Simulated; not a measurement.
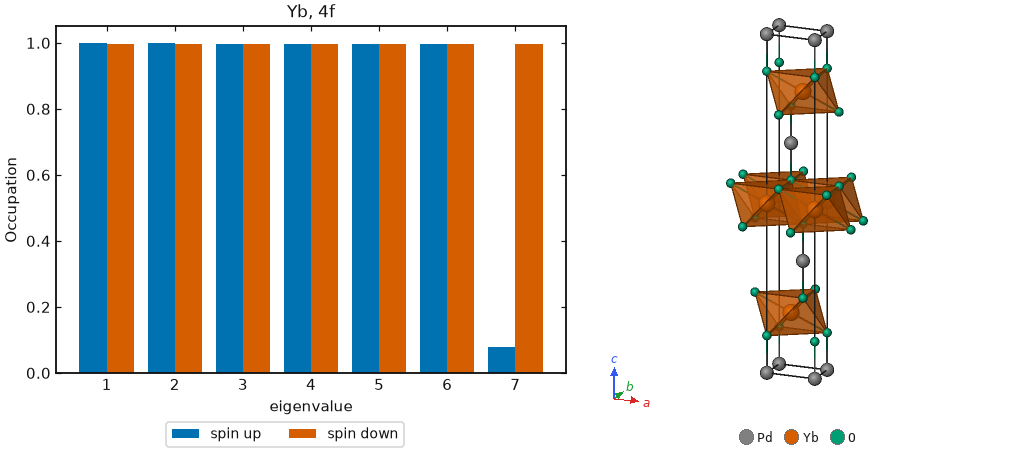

Eigenvalues of the local occupation matrix of the f shell (Löwdin-orthogonalised atomic projectors). The structure is drawn too.

Calculation on YbPdO$_{2}$, space group R-3m (No. 166), 4 atoms in the cell, delafossite type.

Method: DFT PBE+U, scalar-relativistic, plane waves, PAW, Ueff = 6 eV on Yb f, spin-polarised, 6×6×6 k mesh, 420 eV cutoff, Gaussian smearing of 0.05 eV.

> What configuration do these occupations show?

Counting eigenvalues over 0.6 as filled, Yb has 13 filled f states (f¹³), 6 up and 7 down; the eigenvalues sum to 13.0. The small eigenvalues come from mixing with neighbours' orbitals.

The structure was built from a prototype or by substitution, so it need not be a known phase. The k mesh is coarse for this system. Spin-orbit coupling is left out, which matters for Yb. Open shells can settle in several states, and this one need not be the lowest.

Run time: the PBE+U single point behind this (4 atoms in its input) took 33 s on 2 threads of Arm Neoverse V2, with a peak memory of 0.47 GiB. The host was shared, so the time is rough. The program was a development build.
